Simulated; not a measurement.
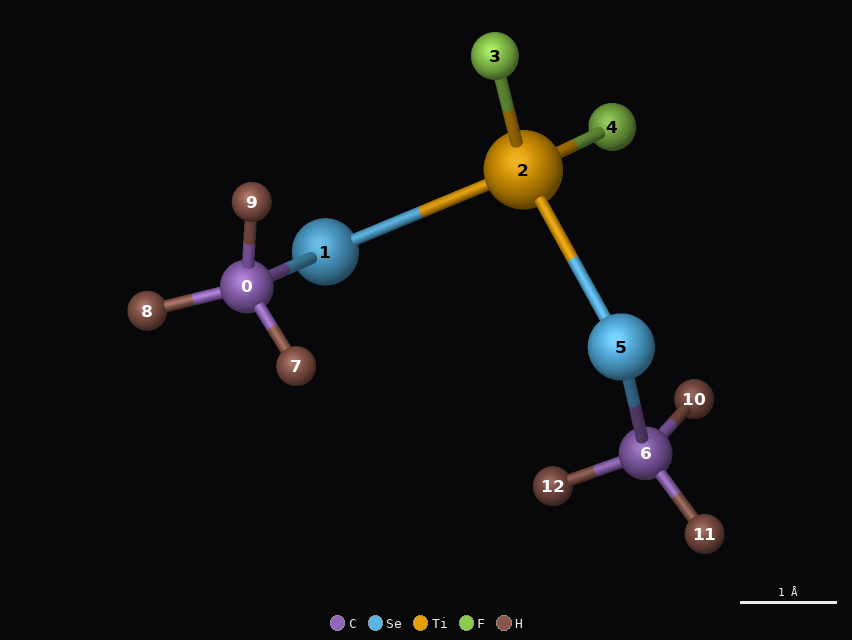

The picture shows the input geometry. Atoms are numbered from 0, in the order of the input.

Input:

```yaml
crystal:
  periodic: [false, false, false]
  atoms:
    - {symbol: C, position_ang: [0.047817, -2.467484, 0.107599]}
    - {symbol: Se, position_ang: [0.191575, -1.248999, -1.424751]}
    - {symbol: Ti, position_ang: [-1.360035, 0.389796, -0.615151]}
    - {symbol: F, position_ang: [-2.832519, -0.381669, -0.062707]}
    - {symbol: F, position_ang: [-1.439831, 1.611244, -1.868147]}
    - {symbol: Se, position_ang: [-0.336657, 1.285758, 1.359343]}
    - {symbol: C, position_ang: [1.206398, 2.101013, 0.460565]}
    - {symbol: H, position_ang: [0.508110, -2.002348, 0.976955]}
    - {symbol: H, position_ang: [0.579510, -3.377089, -0.165415]}
    - {symbol: H, position_ang: [-0.996315, -2.698769, 0.307234]}
    - {symbol: H, position_ang: [0.873133, 2.729856, -0.362280]}
    - {symbol: H, position_ang: [1.715790, 2.710127, 1.204969]}
    - {symbol: H, position_ang: [1.863425, 1.313665, 0.096686]}
basis:
  gaussian: {orbitals: def2-SVP}
hamiltonian: {xc: {name: r2SCAN}}
md: {timestep: 0.5 fs, n_steps: 30, ensemble: nvt_nose_hoover, temperature: 1000, initial_velocities: maxwell_boltzmann, seed: 460}
```

Command:

```sh
dft run in.yaml --threads 4 --pin off --events-out ev --progress --plain --max-ram 41984MiB --backend cuda --devices 0, --max-vram 37GiB
```

Output (its end):

```
mean field -161396.77750850 eV, -5931.2221747722 hartree, gradient 2.6e-5 eV, S^2 0.000000; 0 other end points of the search recorded, 0 dependent functions left out
the calculation of the forces begins
reference -161396.77754169 eV, -5931.2221759922 hartree; 63, 63 occupied and 118, 118 virtual orbitals, 2032 factors
2032 factors; their error is unknown
mean field -161396.77750850 eV, -5931.2221747722 hartree, gradient 2.6e-5 eV, S^2 0.000000; 1 other end points of the search recorded, 0 dependent functions left out
the calculation of the forces begins
reference -161396.77754169 eV, -5931.2221759922 hartree; 63, 63 occupied and 118, 118 virtual orbitals, 2032 factors
md step    30: t =    15.00 fs  T =   515.1 K  F+E_penalty+E_count = -161396.77750850 eV  E_kin = 0.732464 eV  conserved = -161396.05174251 eV  (33 SCF iters)
Total energy: -161396.77754169 eV, -5931.2221759922 hartree
Atom 0 at     0.117810    -2.429749     0.065964 Å, force    -0.742424    -1.184896     0.845176 eV/Å
Atom 1 at     0.197807    -1.268022    -1.418097 Å, force     0.007516     1.179074    -1.464486 eV/Å
Atom 2 at    -1.368079     0.424512    -0.650139 Å, force    -0.210111    -0.397019     0.194314 eV/Å
Atom 3 at    -2.785403    -0.381220     0.020861 Å, force     0.379048     0.279161    -0.341474 eV/Å
Atom 4 at    -1.494054     1.634093    -1.918397 Å, force     0.036107    -0.203222     0.237306 eV/Å
Atom 5 at    -0.363720     1.287576     1.370093 Å, force     0.584022    -0.262080    -0.432831 eV/Å
Atom 6 at     1.283213     2.000776     0.463121 Å, force     1.182895     1.743830     3.141186 eV/Å
Atom 7 at     0.566956    -1.878775     0.909243 Å, force     0.320465    -0.650194     0.063275 eV/Å
Atom 8 at     0.542052    -3.445184    -0.215453 Å, force    -0.117829     1.153774     0.552267 eV/Å
Atom 9 at    -0.955544    -2.561954     0.309813 Å, force     0.300180    -0.205359     0.075947 eV/Å
Atom 10 at     0.879646     2.706332    -0.280472 Å, force     0.572524     0.132825     0.113139 eV/Å
Atom 11 at     1.902900     2.577516     1.428143 Å, force    -1.804847    -1.312533    -2.987890 eV/Å
Atom 12 at     2.006320     1.282536     0.042612 Å, force    -0.507547    -0.273362     0.004072 eV/Å
Dipole moment:     0.337670    -0.105681     0.132058 e Å
```

Self-consistency was reached.

Time and hardware: the run behind this (13 atoms in its input) took 33 s of wall time on one NVIDIA H100 GPU, with 4 threads of AMD EPYC 7R13. The host and GPU were shared, and the program was a development build.
